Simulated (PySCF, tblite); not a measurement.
# CH2Cl4Si: bond homolysis, part 3 of 4

tblite 0.8.0 and PySCF 2.14.0. Atoms count from 0. The steps go on from the part before.

## (18) Optimising the geometry with GFN2-xTB

This step treats CH₂Cl₃Si radical, labelled `[CH2][Si](Cl)(Cl)Cl` (the label fixes atoms and charge, not where charge and spin sit).

Job settings and geometry (Å):

```
{"job": {"kind": "relax", "xc": "GFN2-xTB", "basis": "xTB"}, "charge": 0, "multiplicity": 2}
C     -0.949600    -0.279000    -0.168600
Si     0.830500     0.127300     0.086000
Cl     1.915400    -1.621400    -0.176200
Cl     1.471800     1.531400    -1.255700
Cl     1.156500     0.793400     2.019900
H     -1.123200    -0.666300    -1.190000
H     -1.295600    -1.034900     0.541100
```

Standard output:

```text
step      E/eV     max force
  0    -505.10617    1.892
  1    -505.18769    1.360
  2    -505.29434    1.074
  3    -505.33870    0.568
  4    -505.36338    0.485
  5    -505.37892    0.619
  6    -505.39450    0.413
  7    -505.40145    0.340
  8    -505.40759    0.272
  9    -505.41598    0.377
 10    -505.42569    0.424
 11    -505.43473    0.345
 12    -505.44192    0.295
 13    -505.44624    0.157
 14    -505.44795    0.116
 15    -505.44899    0.106
 16    -505.45037    0.152
 17    -505.45241    0.197
 18    -505.45506    0.207
 19    -505.45714    0.183
 20    -505.45811    0.077
 21    -505.45852    0.073
 22    -505.45880    0.084
 23    -505.45902    0.058
 24    -505.45912    0.022
 25    -505.45914    0.010
 26    -505.43015    0.915
 27    -505.45061    0.402
 28    -505.45615    0.271
 29    -505.45773    0.154
 30    -505.45848    0.116
 31    -505.45885    0.089
 32    -505.45903    0.030
 33    -505.45907    0.018
 34    -505.45909    0.014
 35    -505.45910    0.010
 36    -505.45911    0.003
```

Step by step: (not every step is listed) (the energy doesn't fall at every step)

```csv
step,energy from step 0 (eV),largest force (eV/Å)
0,0.0000,1.8921
1,-0.0815,1.3604
2,-0.1882,1.0738
3,-0.2325,0.5684
4,-0.2572,0.4847
5,-0.2727,0.6189
6,-0.2883,0.4130
7,-0.2953,0.3397
8,-0.3014,0.2721
10,-0.3195,0.4237
12,-0.3357,0.2951
14,-0.3418,0.1162
16,-0.3442,0.1516
18,-0.3489,0.2068
20,-0.3519,0.0770
22,-0.3526,0.0838
24,-0.3529,0.0225
26,-0.3240,0.9152
28,-0.3500,0.2711
30,-0.3523,0.1156
31,-0.3527,0.0893
32,-0.3529,0.0301
33,-0.3529,0.0185
34,-0.3529,0.0142
35,-0.3529,0.0105
36,-0.3529,0.0033
```

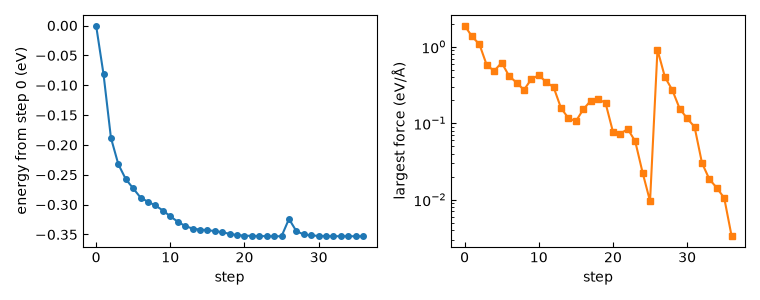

Energy and largest force along the relaxation.

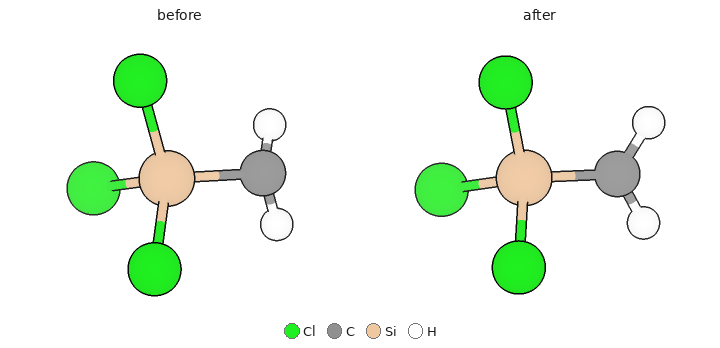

Before and after, at one scale.

Close pairs (by a distance rule), those that changed most:

```csv
bond,before (Å),after (Å),change (Å)
Si1–Cl4,2.071,2.018,-0.053
Si1–Cl2,2.075,2.032,-0.042
C0–H5,1.106,1.075,-0.031
Si1–Cl3,2.045,2.025,-0.020
C0–H6,1.093,1.075,-0.018
C0–Si1,1.844,1.848,+0.004
```

The final coordinates are the input of the step that follows.

## (19) Infrared spectrum with GFN2-xTB

Job settings and geometry (Å):

```
{"job": {"kind": "ir", "xc": "GFN2-xTB", "basis": "xTB"}, "charge": 0, "multiplicity": 2}
C     -0.839063    -0.507515    -0.202671
Si     0.903822     0.031792     0.090448
Cl     2.182863    -1.529501    -0.147699
Cl     1.421151     1.463365    -1.245416
Cl     1.095260     0.746732     1.967750
H     -1.214336    -0.718836    -1.188061
H     -1.544893    -0.640196     0.597401
```

Standard output:

```text
mode    cm-1     km/mol
  1       8.0      0.09
  2     120.0      0.82
  3     125.5      0.61
  4     173.3     13.27
  5     178.6     19.48
  6     189.0     14.65
  7     405.0     11.96
  8     465.3      7.16
  9     502.1     46.98
 10     570.6    155.83
 11     742.9     94.45
 12     836.9     40.61
 13    1365.7     17.96
 14    3104.1      5.39
 15    3148.9      4.10
ZPE 71.391  H(298)-E 95.001  G(298)-E -20.359 kJ/mol  S 386.92 J/(mol K)
```

Which atoms move in the most intense modes:

```csv
cm⁻¹,km/mol,atoms
173,13.3,"C0 24 %, Cl2 18 %, Si1 18 %, Cl3 16 %"
179,19.5,"C0 25 %, Cl4 19 %, Si1 15 %, Cl3 14 %"
189,14.7,"Si1 30 %, Cl2 19 %, Cl3 18 %, Cl4 17 %"
502,47.0,"Si1 58 %, Cl4 26 %, Cl3 11 %"
571,155.8,"H6 31 %, H5 30 %, C0 20 %, Si1 14 %"
743,94.5,"H6 39 %, H5 39 %, C0 17 %"
837,40.6,"C0 52 %, Si1 35 %"
1366,18.0,"H6 43 %, H5 43 %, C0 13 %"
```

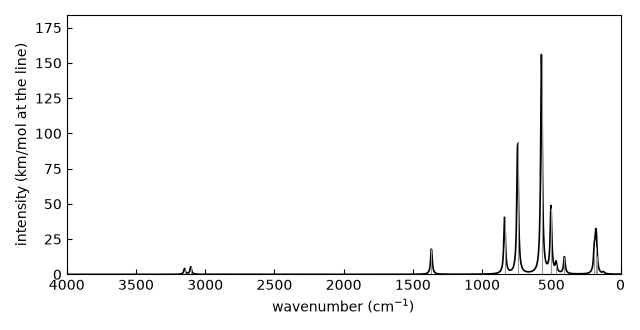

The infrared spectrum from these modes, unscaled. Lines are broadened to a width of 14 cm⁻¹ (Lorentzian).

## (20) Optimising the geometry at PBE0-D3(BJ)/def2-SVP

This step treats CH2Cl3Si radical, labelled `[CH2][Si](Cl)(Cl)Cl` (the label fixes atoms and charge, not where charge and spin sit).

The job, as its differences from that of step 19:

```diff
@@ -1,2 +1,2 @@
-{"job": {"kind": "ir", "xc": "GFN2-xTB", "basis": "xTB"}, "charge": 0, "multiplicity": 2}
+{"job": {"xc": "PBE0", "basis": "def2-SVP", "d3": "d3bj", "grid": 1, "kind": "geom"}, "charge": 0, "multiplicity": 2}
 C     -0.839063    -0.507515    -0.202671
```

Standard output:

```text
step   0  E = -1708.33860238  max force = 0.019486
step   1  E = -1708.33996649  max force = 0.004911
step   2  E = -1708.34015901  max force = 0.002016
step   3  E = -1708.34015610  max force = 0.002172
step   4  E = -1708.34019515  max force = 0.000246
step   5  E = -1708.34019591  max force = 0.000120
optimisation converged
```

Wall time 30 s (1 thread of Intel Xeon at 2.60GHz, shared host).

The steps of the relaxation:

```csv
step,energy from step 0 (eV),largest force component (eV/Å)
0,0.0000,1.0020
1,-0.0371,0.2525
2,-0.0424,0.1037
3,-0.0423,0.1117
4,-0.0433,0.0126
5,-0.0434,0.0062
```

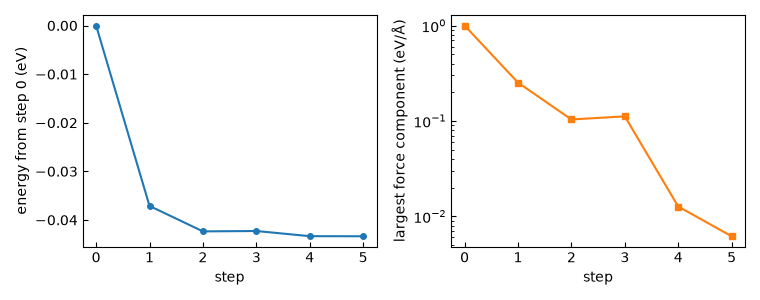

Energy and largest force along the relaxation.

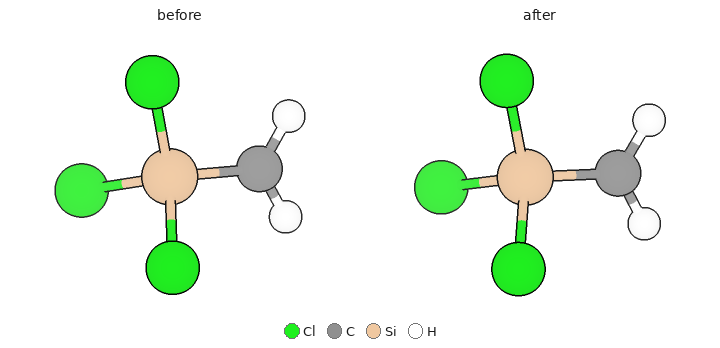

Before and after, at one scale.

Close pairs (by a distance rule), those that changed most:

```csv
bond,before (Å),after (Å),change (Å)
Si1–Cl4,2.018,2.049,+0.031
Si1–Cl3,2.025,2.050,+0.025
C0–Si1,1.848,1.824,-0.024
Si1–Cl2,2.032,2.053,+0.021
C0–H5,1.075,1.095,+0.019
C0–H6,1.075,1.094,+0.019
```

The end geometry stands in the next job.

```csv
at the end point,value
point group (found at 0.08 Å tolerance),C1
"rotational constants (GHz, main isotopes)","1.800, 1.760, 1.298"
dipole moment (D),1.98
⟨S²⟩,0.754
```

## (21) Single point (CH₂Cl₃Si radical, [CH2][Si](Cl)(Cl)Cl): M06-2X/def2-TZVP

Geometry: PBE0-D3(BJ)/def2-SVP.

Job settings and geometry (Å):

```
{"job": {"kind": "sp", "xc": "M06-2X", "basis": "def2-TZVP", "grid": 3}, "charge": 0, "multiplicity": 2}
C     -0.852630    -0.404912    -0.235942
Si     0.898277    -0.025291     0.105543
Cl     2.069801    -1.698380    -0.105228
Cl     1.587776     1.382672    -1.215398
Cl     1.102461     0.681731     2.018188
H     -1.211636    -0.568637    -1.257103
H     -1.587493    -0.516840     0.566978
```

Standard output:

```text
coarse grid: 35488 points
cycle   1  E = -1709.4420121741  dE =  5.014e-01  |g| = 2.974e-01  |ddm| = 1.588e+00
cycle   2  E = -1709.4421889732  dE = -1.768e-04  |g| = 3.236e-01  |ddm| = 5.183e-01
cycle   3  E = -1709.4938189303  dE = -5.163e-02  |g| = 2.906e-02  |ddm| = 2.614e-01
cycle   4  E = -1709.4943462990  dE = -5.274e-04  |g| = 1.088e-02  |ddm| = 3.105e-02
cycle   5  E = -1709.4944303732  dE = -8.407e-05  |g| = 3.858e-03  |ddm| = 1.327e-02
cycle   6  E = -1709.4944443998  dE = -1.403e-05  |g| = 1.027e-03  |ddm| = 4.965e-03
cycle   7  E = -1709.4944458938  dE = -1.494e-06  |g| = 4.108e-04  |ddm| = 2.049e-03
final grid: 109560 points
cycle   8  E = -1709.4969452917  dE = -1.521e-05  |g| = 3.410e-03  |ddm| = 1.462e-02
cycle   9  E = -1709.4969464131  dE = -1.121e-06  |g| = 2.558e-03  |ddm| = 4.190e-03
cycle  10  E = -1709.4969487869  dE = -2.374e-06  |g| = 4.278e-04  |ddm| = 2.126e-03
cycle  11  E = -1709.4969488841  dE = -9.713e-08  |g| = 8.331e-05  |ddm| = 3.596e-04
cycle  12  E = -1709.4969488914  dE = -7.286e-09  |g| = 3.300e-05  |ddm| = 1.112e-04
converged SCF energy = -1709.4969488914
```

Run time: 24 s. Hardware: 1 thread of Intel Xeon at 2.60GHz, shared host; peak memory 0.88 GiB.

## (22) Bond homolysis: M06-2X/def2-TZVP

This step combines the energies above: geometries from PBE0-D3(BJ)/def2-SVP, zero-point and thermal terms from GFN2-xTB.

Job settings and geometry (Å):

```
{"job": {"kind": "bd", "cap": 8, "geom": {"xc": "PBE0", "basis": "def2-SVP", "d3": "d3bj", "grid": 1}, "level": {"xc": "M06-2X", "basis": "def2-TZVP", "grid": 3}}, "charge": 0, "multiplicity": 1}
Cl    -1.969717     1.181893     0.046361
C     -0.965828    -0.272866    -0.163365
Si     0.841180     0.118625     0.109042
Cl     1.897977    -1.613757    -0.179366
Cl     1.474328     1.516802    -1.235130
Cl     1.159770     0.797263     2.008526
H     -1.112224    -0.664556    -1.181271
H     -1.295995    -1.040756     0.552128
```

Output (the driver's rows laid out field by field):

```text
homolysis bond by bond, M06-2X/def2-TZVP // PBE0-D3(BJ)/def2-SVP

row 1
  atoms                   1 6
  elements                C H
  length                  1.1004
  fragments               formula CHCl4Si, charge 0, multiplicity 2, smiles Cl[CH][Si](Cl)(Cl)Cl, kept yes, pieces 1, point_group C1, largest_spin C 0.879; formula H, charge 0, multiplicity 2, smiles [H], kept yes, pieces 1
  electronic              420.31
  zero_kelvin             387.0
  enthalpy                393.54
  free_energy             356.7

row 2
  atoms                   2 3
  elements                Si Cl
  length                  2.0497
  fragments               formula CH2Cl3Si, charge 0, multiplicity 2, smiles ClC[Si](Cl)Cl, kept yes, pieces 1, point_group Cs, largest_spin Si 0.781; formula Cl, charge 0, multiplicity 2, smiles [Cl], kept yes, pieces 1
  electronic              465.09
  zero_kelvin             460.1
  enthalpy                462.2
  free_energy             420.52

row 3
  atoms                   1 2
  elements                C Si
  length                  1.8689
  fragments               formula CH2Cl, charge 0, multiplicity 2, smiles [CH2]Cl, kept yes, pieces 1, point_group C2v, largest_spin C 0.984; formula Cl3Si, charge 0, multiplicity 2, smiles Cl[Si](Cl)Cl, kept yes, pieces 1, point_group C3v, largest_spin Si 0.754
  electronic              364.05
  zero_kelvin             347.41
  enthalpy                351.12
  free_energy             297.05

row 4
  atoms                   0 1
  elements                Cl C
  length                  1.7799
  fragments               formula Cl, charge 0, multiplicity 2, smiles [Cl], kept yes, pieces 1; formula CH2Cl3Si, charge 0, multiplicity 2, smiles [CH2][Si](Cl)(Cl)Cl, kept yes, pieces 1, point_group C1, largest_spin C 1.015
  electronic              344.42
  zero_kelvin             330.7
  enthalpy                335.3
  free_energy             287.72
```

Run time: 4.6 min. Hardware: 1 thread of Intel Xeon at 2.60GHz, shared host; peak memory 0.88 GiB.

Some single points behind these values are not shown above.

Dissociation energies (kJ/mol, gas phase, 298 K for the thermal columns):

```csv
bond,fragments,electronic,enthalpy,free energy
C1–H6,Cl[CH][Si](Cl)(Cl)Cl + [H],420.3,393.5,356.7
Si2–Cl3,ClC[Si](Cl)Cl + [Cl],465.1,462.2,420.5
C1–Si2,[CH2]Cl + Cl[Si](Cl)Cl,364.1,351.1,297.1
Cl0–C1,[Cl] + [CH2][Si](Cl)(Cl)Cl,344.4,335.3,287.7
```

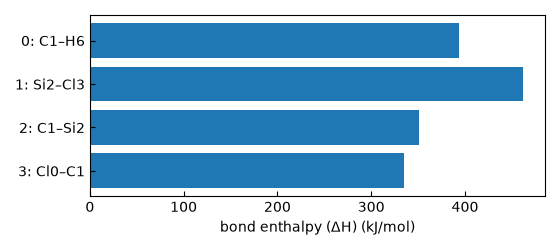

Dissociation energies, as enthalpies.

## (23) Single point (CH2Cl4Si): M06-2X/ma-def2-SVP

Geometry: PBE0-D3(BJ)/def2-SVP.

Job settings and geometry (Å):

```
{"job": {"kind": "sp", "xc": "M06-2X", "basis": "ma-def2-SVP", "grid": 3}, "charge": 0, "multiplicity": 1}
Cl    -1.969717     1.181893     0.046361
C     -0.965828    -0.272866    -0.163365
Si     0.841180     0.118625     0.109042
Cl     1.897977    -1.613757    -0.179366
Cl     1.474328     1.516802    -1.235130
Cl     1.159770     0.797263     2.008526
H     -1.112224    -0.664556    -1.181271
H     -1.295995    -1.040756     0.552128
```

Standard output:

```text
coarse grid: 41800 points
cycle   1  E = -2168.9370722519  dE =  7.171e-01  |g| = 4.662e-01  |ddm| = 3.085e+00
cycle   2  E = -2168.9248445276  dE =  1.223e-02  |g| = 5.419e-01  |ddm| = 1.553e+00
cycle   3  E = -2169.0068375327  dE = -8.199e-02  |g| = 2.996e-02  |ddm| = 7.987e-01
cycle   4  E = -2169.0070836050  dE = -2.461e-04  |g| = 1.721e-02  |ddm| = 7.453e-02
cycle   5  E = -2169.0071592735  dE = -7.567e-05  |g| = 3.980e-03  |ddm| = 2.566e-02
cycle   6  E = -2169.0071643470  dE = -5.074e-06  |g| = 9.380e-04  |ddm| = 8.177e-03
final grid: 128440 points
cycle   7  E = -2169.0072897482  dE = -9.934e-06  |g| = 2.464e-03  |ddm| = 2.306e-02
cycle   8  E = -2169.0072906748  dE = -9.265e-07  |g| = 1.670e-03  |ddm| = 5.660e-03
cycle   9  E = -2169.0072913354  dE = -6.606e-07  |g| = 3.173e-04  |ddm| = 2.482e-03
cycle  10  E = -2169.0072913635  dE = -2.815e-08  |g| = 6.720e-05  |ddm| = 4.897e-04
cycle  11  E = -2169.0072913652  dE = -1.623e-09  |g| = 1.364e-05  |ddm| = 1.503e-04
converged SCF energy = -2169.0072913652
```

It took 9.7 s on 1 thread of Intel Xeon at 2.60GHz, shared host; peak memory 0.79 GiB.

## (24) Single point (CHCl₄Si radical): M06-2X/ma-def2-SVP

Geometry: PBE0-D3(BJ)/def2-SVP.

Job settings and geometry (Å):

```
{"job": {"kind": "sp", "xc": "M06-2X", "basis": "ma-def2-SVP", "grid": 3}, "charge": 0, "multiplicity": 2}
Cl    -2.076027     1.053134     0.081550
C     -0.924991    -0.193356     0.014997
Si     0.861116     0.165987     0.230275
Cl     1.884023    -1.578886    -0.071384
Cl     1.485263     1.570958    -1.117565
Cl     1.265297     0.873466     2.108913
H     -1.329180    -1.195791    -0.158661
```

Standard output:

```text
coarse grid: 39328 points
cycle   1  E = -2168.2793633683  dE =  7.735e-01  |g| = 3.257e-01  |ddm| = 2.260e+00
cycle   2  E = -2168.2635966574  dE =  1.577e-02  |g| = 3.880e-01  |ddm| = 1.107e+00
cycle   3  E = -2168.3484081214  dE = -8.481e-02  |g| = 2.905e-02  |ddm| = 5.722e-01
cycle   4  E = -2168.3489763631  dE = -5.682e-04  |g| = 1.686e-02  |ddm| = 6.863e-02
cycle   5  E = -2168.3491921387  dE = -2.158e-04  |g| = 5.339e-03  |ddm| = 3.212e-02
cycle   6  E = -2168.3492304056  dE = -3.827e-05  |g| = 2.104e-03  |ddm| = 1.396e-02
cycle   7  E = -2168.3492386755  dE = -8.270e-06  |g| = 7.698e-04  |ddm| = 6.637e-03
final grid: 118632 points
cycle   8  E = -2168.3492305337  dE = -1.002e-05  |g| = 1.769e-03  |ddm| = 1.580e-02
cycle   9  E = -2168.3492313700  dE = -8.363e-07  |g| = 1.402e-03  |ddm| = 4.327e-03
cycle  10  E = -2168.3492324017  dE = -1.032e-06  |g| = 2.842e-04  |ddm| = 2.277e-03
cycle  11  E = -2168.3492324649  dE = -6.315e-08  |g| = 1.032e-04  |ddm| = 5.244e-04
cycle  12  E = -2168.3492324876  dE = -2.270e-08  |g| = 5.015e-05  |ddm| = 3.284e-04
cycle  13  E = -2168.3492324907  dE = -3.140e-09  |g| = 1.831e-05  |ddm| = 1.352e-04
converged SCF energy = -2168.3492324907
```

It took 17 s on 1 thread of Intel Xeon at 2.60GHz, shared host; peak memory 0.75 GiB.

## (25) Single point (H radical): M06-2X/ma-def2-SVP

Geometry: atom.

Job settings and geometry (Å):

```
{"job": {"kind": "sp", "xc": "M06-2X", "basis": "ma-def2-SVP", "grid": 3}, "charge": 0, "multiplicity": 2}
H      0.000000     0.000000     0.000000
```

Standard output:

```text
coarse grid: 2472 points
cycle   1  E = -0.4929207040  dE = -9.617e-02  |g| = 5.796e-02  |ddm| = 4.732e-01
cycle   2  E = -0.4973952620  dE = -4.475e-03  |g| = 5.985e-03  |ddm| = 1.355e-01
cycle   3  E = -0.4974432617  dE = -4.800e-05  |g| = 1.431e-04  |ddm| = 1.524e-02
cycle   4  E = -0.4974432835  dE = -2.173e-08  |g| = 6.554e-05  |ddm| = 2.028e-04
final grid: 9808 points
cycle   5  E = -0.4974434790  dE = -5.238e-09  |g| = 7.885e-06  |ddm| = 1.440e-04
converged SCF energy = -0.4974434790
```

Wall time 0.07 s (1 thread of Intel Xeon at 2.60GHz, shared host).

## (26) Single point (CH2Cl3Si radical, ClC[Si](Cl)Cl): M06-2X/ma-def2-SVP

Geometry: PBE0-D3(BJ)/def2-SVP.

Job settings and geometry (Å):

```
{"job": {"kind": "sp", "xc": "M06-2X", "basis": "ma-def2-SVP", "grid": 3}, "charge": 0, "multiplicity": 2}
Cl    -1.385534     1.819775     0.167338
C     -1.120489     0.084643    -0.153215
Si     0.704943    -0.386383     0.038837
Cl     1.817880     0.713220    -1.304244
Cl     1.299435     0.057461     1.962067
H     -1.456811    -0.138703    -1.176502
H     -1.729378    -0.499306     0.552768
```

Standard output:

```text
coarse grid: 35488 points
cycle   1  E = -1708.7892122038  dE =  4.860e-01  |g| = 2.870e-01  |ddm| = 2.148e+00
cycle   2  E = -1708.7892314785  dE = -1.927e-05  |g| = 3.217e-01  |ddm| = 1.008e+00
cycle   3  E = -1708.8507850900  dE = -6.155e-02  |g| = 2.532e-02  |ddm| = 4.869e-01
cycle   4  E = -1708.8515696643  dE = -7.846e-04  |g| = 1.734e-02  |ddm| = 8.026e-02
cycle   5  E = -1708.8518261576  dE = -2.565e-04  |g| = 4.765e-03  |ddm| = 3.737e-02
cycle   6  E = -1708.8518696719  dE = -4.351e-05  |g| = 1.698e-03  |ddm| = 2.063e-02
cycle   7  E = -1708.8518755089  dE = -5.837e-06  |g| = 5.551e-04  |ddm| = 7.855e-03
final grid: 109560 points
cycle   8  E = -1708.8520141779  dE = -7.605e-06  |g| = 1.574e-03  |ddm| = 1.301e-02
cycle   9  E = -1708.8520148681  dE = -6.902e-07  |g| = 1.231e-03  |ddm| = 3.696e-03
cycle  10  E = -1708.8520156921  dE = -8.239e-07  |g| = 1.727e-04  |ddm| = 1.884e-03
cycle  11  E = -1708.8520157237  dE = -3.167e-08  |g| = 8.731e-05  |ddm| = 4.294e-04
cycle  12  E = -1708.8520157359  dE = -1.213e-08  |g| = 3.628e-05  |ddm| = 3.189e-04
cycle  13  E = -1708.8520157377  dE = -1.832e-09  |g| = 1.392e-05  |ddm| = 1.170e-04
converged SCF energy = -1708.8520157377
```

It took 13 s on 1 thread of Intel Xeon at 2.60GHz, shared host; peak memory 0.67 GiB.

(Part 3 of 4 ends here.)
